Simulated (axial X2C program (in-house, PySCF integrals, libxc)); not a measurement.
**BiC⁻: relativistic diatomic calculation**

System: BiC⁻, single determinant with M_S = 0 and |Λ| = 0.
Method: BLYP, spin-free X2C-1e, Bi dyall-acv3z, C dyall-av3z (cores contracted) (axial X2C program (in-house, PySCF integrals, libxc)).

## Input file
```
{"zs": [83, 6], "q": -1, "bas": ["dyall-acv3z", "dyall-av3z"], "levels": ["PBE0", "HF", "BLYP"], "cc": true, "r0": 2.08, "thr": -1.0, "nmax": 90, "npts": 10, "nst": 2, "ntry": 6}
```

The line is the task of a batch: nuclear charges, charge, bases, the levels to run, a first guess of the distance and further settings. This report covers BLYP without spin-orbit coupling. The log is that of the reference distance 2.005 Å.

Launched within a batch (the task file carries these settings):
```bash
python <driver script> task.json out
```

## Log
```
spin-free X2C-1e  BLYP
basis functions 229  fitting functions 1216  grid points 5078
iter        total energy     max residual
   1     -21574.883441947     2.98e-01
   2     -21574.885924760     2.34e-02
   3     -21574.889010970     1.32e-01
   4     -21574.891165719     7.15e-03
   5     -21574.891846363     3.37e-02
   6     -21574.892065710     7.25e-03
   7     -21574.892081138     1.10e-03
   8     -21574.892082703     1.14e-03
   9     -21574.892083202     4.41e-05
  10     -21574.892083224     1.10e-04
  11     -21574.892083232     1.06e-05
converged
one-electron -29770.02000317  Coulomb 8474.05827002  exact exchange 0.00000000  xc functional -410.36688427  nuclear repulsion 131.43653418
```

## The points of the curve

```
R (Å)    E (hartree)  dipole (D; origin at the first atom, positive when the second is positive)  highest filled (eV)  lowest empty (eV)
1.885  −21574.881177                                                                       −5.21                 0.37               2.63
1.945  −21574.888658                                                                       −5.31                 0.28               2.57
2.005  −21574.892083                                                                       −5.39                 0.20               2.50
2.075  −21574.892145                                                                       −5.48                 0.11               2.40
2.145  −21574.889053                                                                       −5.56                 0.04               2.29
```

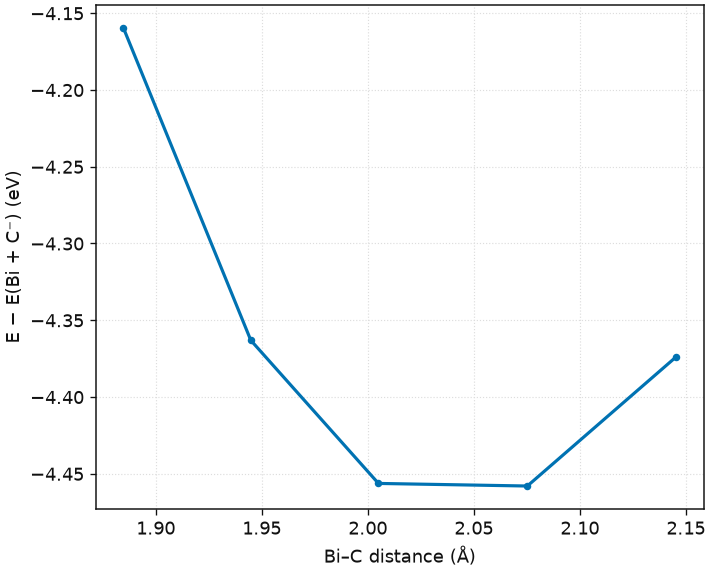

**Figure 1.** Energy at 5 bond lengths, for one set of occupations held fixed; the line joins the points. A polynomial of degree 3 through 5 points gives rₑ = 2.040 Å, ωₑ = 695.5 cm⁻¹ and Bₑ = 0.3568 cm⁻¹. The minimum lies 4.47 eV below Bi + C⁻, each computed as one determinant at the same level.

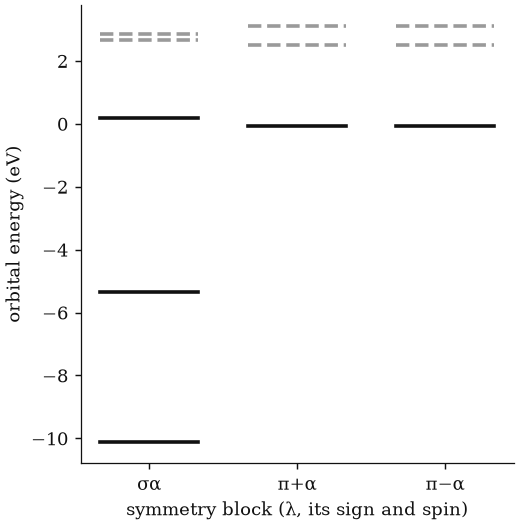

**Figure 2.** Orbital energies near the frontier at 2.00 Å, filled (solid) and empty (dashed); a label such as π−α means λ = −1 and α spin, and the β levels equal the α ones. The highest filled orbital (σα; 53 % C p, 25 % Bi p) lies at 0.20 eV, the lowest empty one (π+α; 46 % Bi p, 29 % C p) at 2.50 eV. A filled level above zero is held only by the finite basis .

## Results in brief

```
                 quantity                                                                 value
                  outcome                             converged; a filled level lies above zero
           bond length rₑ                                                               2.040 Å
                       ωₑ                                                            695.5 cm⁻¹
    energy at the minimum                                                  −21574.89257 hartree
depth below the fragments                                                               4.47 eV
                 hardware  1 thread of Arm Neoverse V2, 24 GiB of memory available, shared host
                wall time                                                                 4.1 s
              peak memory                                                              0.72 GiB
```

## Notes

The highest filled level (BLYP, up to 0.37 eV) lies above zero. That is common for anions, where the functional's self-interaction leaves the outer electrons unbound; only the finite basis holds them, so such levels depend on it. Limits: 5 of the 10 points asked for were kept.
